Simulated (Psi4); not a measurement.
**Single-point calculation of C$_{2}$H$_{2}$Cl$_{2}$Sn (part 1 of 2)**

System: C$_{2}$H$_{2}$Cl$_{2}$Sn.
Method: wB97X-D/def2-SVP, UKS, core potentials def2 (Psi4 1.11).

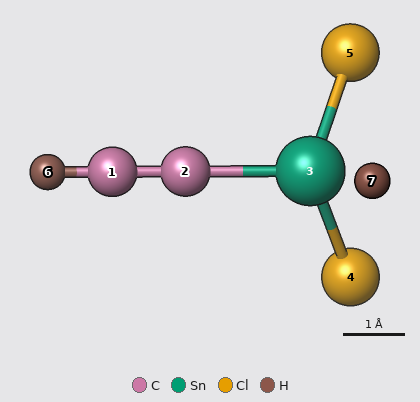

**Figure 1.** The structure (ball-and-stick view, seen on its broad side; atoms are numbered from 1 in the order of the input). Sticks mark near contacts. Bond lengths as drawn: Cl–Sn 2.31 Å, C–C 1.20 Å, C–H 1.07 Å and C–Sn 2.06 Å.

Input file (c2h2cl2sn.py)
```python
import psi4

psi4.set_memory(1600000000)
psi4.set_num_threads(1)
psi4.set_output_file('psi4.out', False)

geom = psi4.geometry("""
0 1
C     -1.844327     1.561035    -0.039529
C     -0.921227     0.803735    -0.201529
Sn     0.657473    -0.493165    -0.451329
Cl    -0.012427    -2.154565    -1.908029
Cl     2.363873     0.659735    -1.495529
H     -2.661627     2.232235     0.099271
H      1.421600    -1.409000     1.394900
symmetry c1
""")

psi4.set_options({
    'basis': 'def2-SVP',
    'reference': 'uks',
    'guess_mix': True,
})

psi4.set_options({'reference': 'uhf', 'stability_analysis': 'follow', 'max_attempts': 5})
psi4.energy("scf")
psi4.set_options({'reference': 'uks', 'stability_analysis': 'none', 'guess': 'read', 'guess_mix': False})

e, wfn = psi4.energy("wb97x-d", molecule=geom, return_wfn=True)
print(f'wb97x-d energy: {e:.10f} Eh')
```

Launched with:
```bash
python c2h2cl2sn.py
```

What the program printed
```
Psi4 1.11 release

   => Loading Basis Set <=

    Name: DEF2-SVP
    Role: ORBITAL
    Keyword: BASIS

    !!!  WARNING: ECP capability is in beta. Please check occupations closely.  !!!

         ---------------------------------------------------------
                                   SCF
                              UHF Reference
                        1 Threads,   1525 MiB Core
         ---------------------------------------------------------

  ==> Geometry <==

    Molecular point group: c1
    Full point group: C1

    Geometry (in Angstrom), charge = 0, multiplicity = 1:

       Center              X                  Y                   Z               Mass
    ------------   -----------------  -----------------  -----------------  -----------------
         C           -2.430938956858     1.941831971833     0.768977829744    12.000000000000
         C           -1.507838956858     1.184531971833     0.606977829744    12.000000000000
         SN           0.070861043142    -0.112368028167     0.357177829744   119.902201630000
         CL          -0.599038956858    -1.773768028167    -1.099522170256    34.968852682000
         CL           1.777261043142     1.040531971833    -0.687022170256    34.968852682000
         H           -3.248238956858     2.613031971833     0.907777829744     1.007825032230
         H            0.834988043142    -1.028203028167     2.203406829744     1.007825032230

  Running in c1 symmetry.

  Rotational constants: A =      0.05826  B =      0.05551  C =      0.03407 [cm^-1]
  Rotational constants: A =   1746.60744  B =   1664.08904  C =   1021.53935 [MHz]
  Nuclear repulsion =  360.334932319802817

  Charge       = 0
  Multiplicity = 1
  Electrons    = 70
  Nalpha       = 35
  Nbeta        = 35

  ==> Algorithm <==

  SCF Algorithm Type is DF.
  DIIS enabled.
  MOM disabled.
  Fractional occupation disabled.
  Guess Type is SAD.
  Energy threshold   = 1.00e-06
  Density threshold  = 1.00e-06
  Integral threshold = 1.00e-12

  ==> Primary Basis <==

  Basis Set: DEF2-SVP
    Blend: DEF2-SVP
    Number of shells: 44
    Number of basis functions: 100
    Number of Cartesian functions: 106
    Spherical Harmonics?: true
    Max angular momentum: 2

  Core potential: DEF2-SVP
    Number of shells: 4
    Number of ECP primitives: 18
    Number of ECP core electrons: 28
    Max angular momentum: 3

   => Loading Basis Set <=

    Name: (DEF2-SVP AUX)
    Role: JKFIT
    Keyword: DF_BASIS_SCF

  ==> Integral Setup <==

  DFHelper Memory: AOs need 0.052 GiB; user supplied 1.118 GiB.
  SCF_SUBTYPE=INCORE selected. In-core MEM_DF algorithm will be used.
  Using in-core AOs.

  ==> MemDFJK: Density-Fitted J/K Matrices <==

    J tasked:                   Yes
    K tasked:                   Yes
    wK tasked:                   No
    Memory [MiB]:              1144
    Algorithm:                 Core
    Schwarz Cutoff:           1E-12
    Mask sparsity (%):       6.8800
    Fitting Condition:        1E-10

   => Auxiliary Basis Set <=

  Basis Set: (DEF2-SVP AUX)
    Blend: DEF2-UNIVERSAL-JKFIT
    Number of shells: 184
    Number of basis functions: 660
    Number of Cartesian functions: 837
    Spherical Harmonics?: true
    Max angular momentum: 5

  Minimum eigenvalue in the overlap matrix is 8.3230892608E-04.
  Reciprocal condition number of the overlap matrix is 1.9865928274E-04.
    Using symmetric orthogonalization.

  ==> Pre-Iterations <==

  SCF Guess: Superposition of Atomic Densities via on-the-fly atomic UHF (no occupation information).

   -------------------------
    Irrep   Nso     Nmo
   -------------------------
     A        100     100
   -------------------------
    Total     100     100
   -------------------------

  ==> Iterations <==

                           Total Energy        Delta E     RMS |[F,P]|

   @DF-UHF iter SAD: -1206.46504996741737   -1.20647e+03   0.00000e+00
  Mixing beta HOMO/LUMO orbitals (35,36)
   @DF-UHF iter   1: -1208.80217775995152   -2.33713e+00   3.44223e-03 DIIS/ADIIS
   @DF-UHF iter   2: -1208.42744984970045    3.74728e-01   5.47083e-03 DIIS/ADIIS
   @DF-UHF iter   3: -1208.74317334343709   -3.15723e-01   4.01287e-03 DIIS/ADIIS
   @DF-UHF iter   4: -1208.85734881334452   -1.14175e-01   9.00227e-04 DIIS/ADIIS
   @DF-UHF iter   5: -1208.87213730979488   -1.47885e-02   2.66174e-04 DIIS/ADIIS
   @DF-UHF iter   6: -1208.87374060065781   -1.60329e-03   1.35625e-04 DIIS/ADIIS
   @DF-UHF iter   7: -1208.87405003632375   -3.09436e-04   8.80637e-05 DIIS
   @DF-UHF iter   8: -1208.87420154903725   -1.51513e-04   4.09311e-05 DIIS
   @DF-UHF iter   9: -1208.87425115263773   -4.96036e-05   2.28484e-05 DIIS
   @DF-UHF iter  10: -1208.87426959793061   -1.84453e-05   1.64280e-05 DIIS
   @DF-UHF iter  11: -1208.87428657202145   -1.69741e-05   9.73106e-06 DIIS
   @DF-UHF iter  12: -1208.87429405487887   -7.48286e-06   4.05730e-06 DIIS
   @DF-UHF iter  13: -1208.87429503709518   -9.82216e-07   1.88753e-06 DIIS
   @DF-UHF iter  14: -1208.87429520643764   -1.69342e-07   1.15803e-06 DIIS
   @DF-UHF iter  15: -1208.87429527153699   -6.50994e-08   9.73873e-07 DIIS
  Energy and wave function converged.

    Wavefunction stable under totally symmetric rotations.
    Lowest totally symmetric eigenvalue: 0.013969
    Lowest UHF->UHF stability eigenvalues:
       A 0.013969

    Stability analysis over.

  ==> Post-Iterations <==

   @Spin Contamination Metric:   6.755392428E-05
   @S^2 Expected:                0.000000000E+00
   @S^2 Observed:                6.755392428E-05
   @S   Expected:                0.000000000E+00
   @S   Observed:                0.000000000E+00

    Orbital Energies [Eh]
    ---------------------

    Alpha Occupied:

       1A   -104.796008     2A   -104.795959     3A    -11.279060
       4A    -11.258993     5A    -10.558541     6A    -10.558520
       7A     -8.033068     8A     -8.033047     9A     -8.030348
      10A     -8.030327    11A     -8.030317    12A     -8.030295
      13A     -5.953363    14A     -4.145162    15A     -4.143729
      16A     -4.140983    17A     -1.417777    18A     -1.415433
      19A     -1.408309    20A     -1.406216    21A     -1.405914
      22A     -1.090785    23A     -1.070436    24A     -1.037519
      25A     -0.764626    26A     -0.690850    27A     -0.553408
      28A     -0.519284    29A     -0.500842    30A     -0.472511
      31A     -0.470024    32A     -0.459448    33A     -0.440584
      34A     -0.433280    35A     -0.414938

    Alpha Virtual:

      36A      0.041440    37A      0.085875    38A      0.092133
      39A      0.160884    40A      0.193812    41A      0.200433
      42A      0.229729    43A      0.251954    44A      0.341983
      45A      0.347292    46A      0.359399    47A      0.410940
      48A      0.485986    49A      0.505793    50A      0.558958
      51A      0.623965    52A      0.662377    53A      0.691572
      54A      0.693428    55A      0.741788    56A      0.775944
      57A      0.801679    58A      0.818714    59A      0.876978
      60A      0.885809    61A      0.902567    62A      1.021656
      63A      1.033302    64A      1.033778    65A      1.035727
      66A      1.037098    67A      1.072442    68A      1.078382
      69A      1.090146    70A      1.113586    71A      1.148777
      72A      1.153686    73A      1.190175    74A      1.209827
      75A      1.272955    76A      1.276600    77A      1.304877
      78A      1.429308    79A      1.525209    80A      1.543522
      81A      1.567665    82A      1.579503    83A      1.710043
      84A      1.715823    85A      1.783729    86A      1.790353
      87A      1.936074    88A      2.089555    89A      2.092349
      90A      2.218357    91A      2.220000    92A      2.336359
      93A      2.954483    94A      3.012863    95A      3.013611
      96A      3.963666    97A     15.185348    98A     15.544944
      99A     16.207548   100A     52.576414

    Beta Occupied:

       1A   -104.796019     2A   -104.795971     3A    -11.279122
       4A    -11.258973     5A    -10.558553     6A    -10.558532
       7A     -8.033105     8A     -8.033082     9A     -8.030358
      10A     -8.030337    11A     -8.030329    12A     -8.030307
      13A     -5.953421    14A     -4.145170    15A     -4.143748
      16A     -4.141064    17A     -1.417803    18A     -1.415460
      19A     -1.408369    20A     -1.406261    21A     -1.405961
      22A     -1.090883    23A     -1.070531    24A     -1.037583
      25A     -0.764705    26A     -0.691066    27A     -0.553562
      28A     -0.519439    29A     -0.500756    30A     -0.472538
      31A     -0.470105    32A     -0.459462    33A     -0.440505
      34A     -0.433311    35A     -0.413966

    Beta Virtual:

      36A      0.041952    37A      0.085673    38A      0.091992
      39A      0.160777    40A      0.193788    41A      0.200351
      42A      0.229782    43A      0.251981    44A      0.341816
      45A      0.347141    46A      0.359145    47A      0.410886
      48A      0.485847    49A      0.505678    50A      0.559062
      51A      0.623873    52A      0.662323    53A      0.691656
      54A      0.693336    55A      0.742037    56A      0.776523
      57A      0.801637    58A      0.818664    59A      0.877013
      60A      0.885847    61A      0.902603    62A      1.021597
      63A      1.033248    64A      1.033760    65A      1.035687
      66A      1.037051    67A      1.072417    68A      1.078347
      69A      1.090072    70A      1.113508    71A      1.148744
      72A      1.153587    73A      1.190161    74A      1.209797
      75A      1.272900    76A      1.276587    77A      1.304838
      78A      1.429312    79A      1.525182    80A      1.543488
      81A      1.567663    82A      1.579474    83A      1.711067
      84A      1.716828    85A      1.783719    86A      1.790316
      87A      1.936824    88A      2.089551    89A      2.092363
      90A      2.218343    91A      2.219983    92A      2.336333
      93A      2.954471    94A      3.012829    95A      3.013568
      96A      3.963631    97A     15.185232    98A     15.544912
      99A     16.207506   100A     52.576391

    Final Occupation by Irrep:
              A
    DOCC [    35 ]
    SOCC [     0 ]
    NA   [    35 ]
    NB   [    35 ]

  @DF-UHF Final Energy: -1208.87429527153699

   => Energetics <=

    Nuclear Repulsion Energy =            360.3349323198028173
    One-Electron Energy =               -2466.8382374264665486
    Two-Electron Energy =                 897.6290098351269080
    Total Energy =                      -1208.8742952715369938

  UHF NO Occupations:
  HONO-2 :   33  A 1.9999997
  HONO-1 :   34  A 1.9999993
  HONO-0 :   35  A 1.9999673
  LUNO+0 :   36  A 0.0000327
  LUNO+1 :   37  A 0.0000007
  LUNO+2 :   38  A 0.0000003
  LUNO+3 :   39  A 0.0000001

Computation Completed

Properties will be evaluated at   0.000000,   0.000000,   0.000000 [a0]

Properties computed using the SCF density matrix

 Multipole Moments:

 ------------------------------------------------------------------------------------
     Multipole            Electronic (a.u.)      Nuclear  (a.u.)        Total (a.u.)
 ------------------------------------------------------------------------------------

 L = 1.  Multiply by 2.5417464519 to convert [e a0] to [Debye]
 Dipole X            :          7.7204840           -8.4228872           -0.7024033
 Dipole Y            :         -9.7257579           10.2156762            0.4899182
 Dipole Z            :         21.7710407          -21.0636866            0.7073542
 Magnitude           :                                                    1.1107386

 ------------------------------------------------------------------------------------

	total time  =          5 seconds =       0.08 minutes

   => Loading Basis Set <=

    Name: DEF2-SVP
    Role: ORBITAL
    Keyword: BASIS

    !!!  WARNING: ECP capability is in beta. Please check occupations closely.  !!!

   => WB97X-D: Empirical Dispersion <=

    Chai and Head-Gordon Dispersion Correction

        s6 =       1.000000
```

Run time: the Psi4 run behind this (7 atoms in its input) took 11 s (wall time) on one thread of AMD EPYC 9R45 (Zen 5). The host was shared, so the time is rough.
